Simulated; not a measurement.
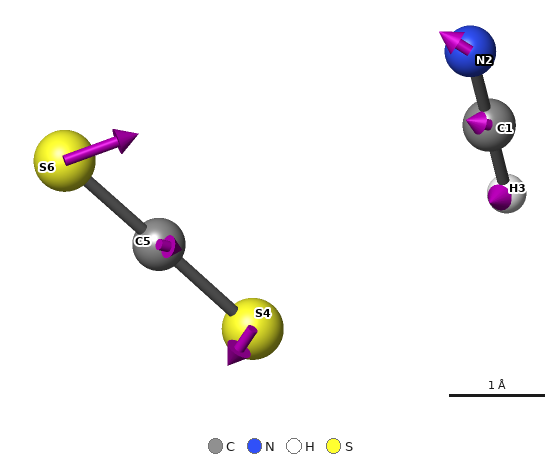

A relaxation of C2HNS2 (coarse preliminary run). The starting structure is drawn; purple arrows show the displacements, at their true length. The two geometries are superimposed by the best rigid fit.

Style: ball-and-stick. Shown at a tilt.

The calculation used an electronic-structure code, RKS PBE-D4/def2-SVP.

The input:
```yaml
crystal:
  periodic: [false, false, false]
  atoms:
    - {symbol: C, position_ang: [-0.006600, -0.009000, -1.990500]}
    - {symbol: N, position_ang: [-1.100700, 0.212300, -1.769700]}
    - {symbol: H, position_ang: [1.011000, -0.215500, -2.195200]}
    - {symbol: S, position_ang: [1.290800, 0.207000, 1.102200]}
    - {symbol: C, position_ang: [0.029100, 0.004300, 1.982700]}
    - {symbol: S, position_ang: [-1.223600, -0.199100, 2.870500]}
basis:
  gaussian: {orbitals: def2-SVP}
hamiltonian: {xc: pbe, dispersion: d4}
relax: {f_tol: 0.03, max_steps: 250}
```

Launched with:
```bash
dft run in.yaml --threads 4 --pin off --events-out ev --progress --plain --max-ram 9574MiB
```

Q: Atoms of which element are displaced furthest, and by how much?

A: Sulfur: up to 0.84 Å, against 0.40 Å for hydrogen.

Q: What happened in the run?

A: S6 moves most after the best rigid fit: 0.84 Å. By element the largest moves are S 0.84 Å, H 0.40 Å, N 0.40 Å, C 0.31 Å. Some distances before and after: C1–N2 1.138 → 1.168 Å, C1–H3 1.058 → 1.087 Å, C5–S6 1.549 → 1.565 Å. After 10 accepted moves (11 points after the start) the energy has fallen by 3.22 kcal/mol. The largest force component goes from 3.7 to 0.002 eV/Å. The line search rejected the trial step at point 10 of the run, counted from 0. The run took 7.5 s on 4 threads of Arm Neoverse V2, on a shared host.

Limits of the set-up: the start holds two separate molecules, 3.3 Å apart at their closest, whose relative position is a soft coordinate.
